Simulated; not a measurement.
# CH$_{4}$Cl$_{2}$Zn: what the fields show

The calculation's input:

```
crystal:
  periodic: [false, false, false]
  atoms:
    - {symbol: Zn, position_ang: [-0.789420, 0.143934, -0.857807]}
    - {symbol: Cl, position_ang: [-0.394720, -2.261222, -0.431227]}
    - {symbol: Cl, position_ang: [-2.101455, 0.963304, -2.286365]}
    - {symbol: H, position_ang: [0.193112, -1.017604, 0.206242]}
    - {symbol: C, position_ang: [0.586417, 0.414381, 0.639049]}
    - {symbol: H, position_ang: [0.016298, 1.018169, 1.348953]}
    - {symbol: H, position_ang: [1.159299, -0.295826, 1.247966]}
    - {symbol: H, position_ang: [1.330370, 1.034763, 0.133190]}
basis:
  gaussian: {orbitals: def2-TZVPP}
hamiltonian: {xc: pbe0, dispersion: d4}
output: {orbitals: {seedname: orbitals}}
```

Run with:

```sh
dft run in.yaml --threads 8 --pin off --events-out ev --progress --plain --max-ram 19148MiB
```

A transition-state structure; geometry: PBE0-D4/def2-TZVP.

The calculation used RKS PBE0-D4/def2-TZVPP.

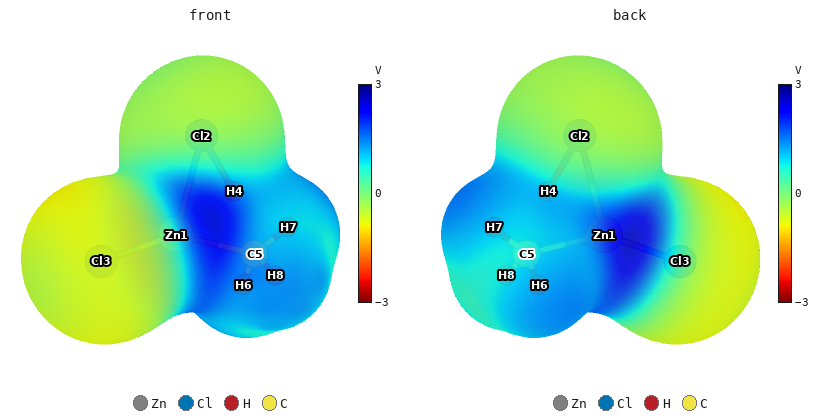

Figure 1. The molecular electrostatic potential painted on the density surface at 0.002 e/bohr³, seen from the front and from behind; the colour scale runs from red (negative) to blue (positive).

### Where is the surface potential most negative and most positive?

The most negative region (about −0.9 V) lies over Cl3, the most positive (about +2.4 V) over Zn1.

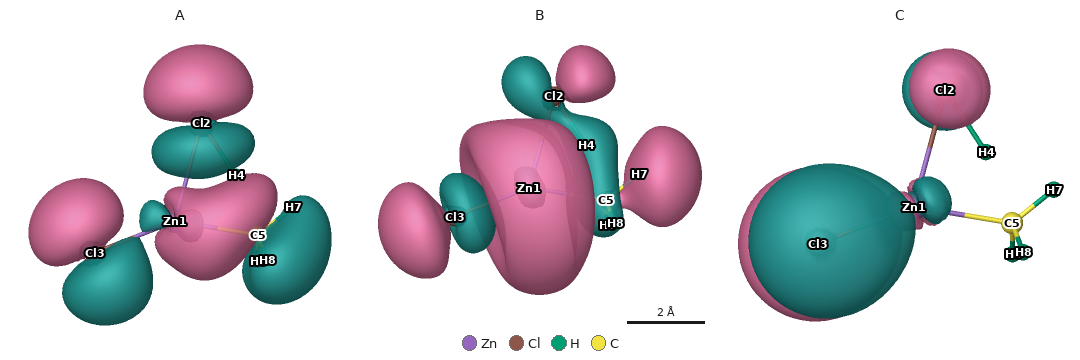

Figure 2. Three frontier orbitals at ±0.05 Å⁻³ᐟ² (teal and pink are the two phases), in no order.

### Which picture is the HOMO−1, the HOMO and the LUMO?

C is the HOMO−1 (−8.78 eV). Its weight (Hirshfeld) is mainly on Cl3 (about 90 %) and Zn1 (about 10 %); largely a lone pair of Cl3. A is the HOMO (−8.25 eV). It lies mainly on Cl2 (about 30 %), Cl3 (about 25 %), C5 (about 25 %) and Zn1 (about 10 %). B is the LUMO (−0.96 eV). Its weight (Hirshfeld) is mainly on Zn1 (about 50 %), Cl3 (about 20 %), C5 (about 10 %) and Cl2 (about 10 %).

### What is the HOMO–LUMO gap?

7.29 eV between the orbital energies.

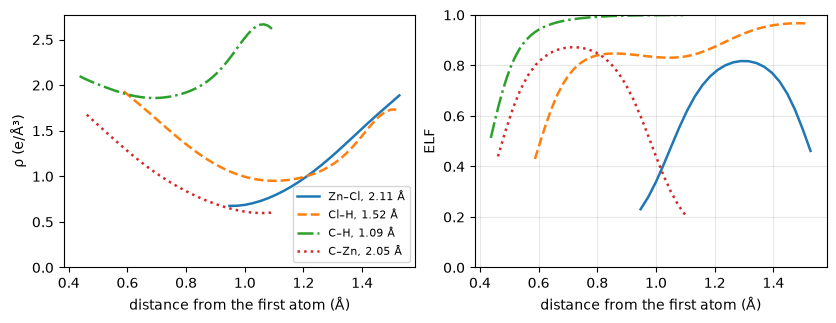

Figure 3. Electron density and electron localisation function along straight lines between neighbouring atoms. The curves leave out the atomic cores.

### Compare the contacts.

Zn–Cl (2.11 Å): ρ at the midpoint is about 0.73 e/Å³; the ELF peaks at about 0.80 in the valence shell of Cl, 0.8 Å from its nucleus, and is about 0.50 at the midpoint.
Cl–H (1.52 Å): the density is about 1.5 e/Å³ at the midpoint; the ELF climbs to about 0.95 towards the hydrogen, as it does in any bond to H.
C–H (1.09 Å): the density is about 2 e/Å³ at the midpoint; the ELF climbs to about 1 towards the hydrogen: a covalent bond by its length.
C–Zn (2.05 Å): ρ is about 0.6 e/Å³ halfway; the ELF peaks at about 0.85 in the valence shell of C, 0.7 Å from its nucleus, and is about 0.35 at the midpoint.

Timing: the PBE0-D4/def2-TZVPP run behind this (8 atoms in its input) needed 4.9 s of wall time on 8 threads of Intel Xeon at 2.5 GHz. The host was shared, and the program was a development build.
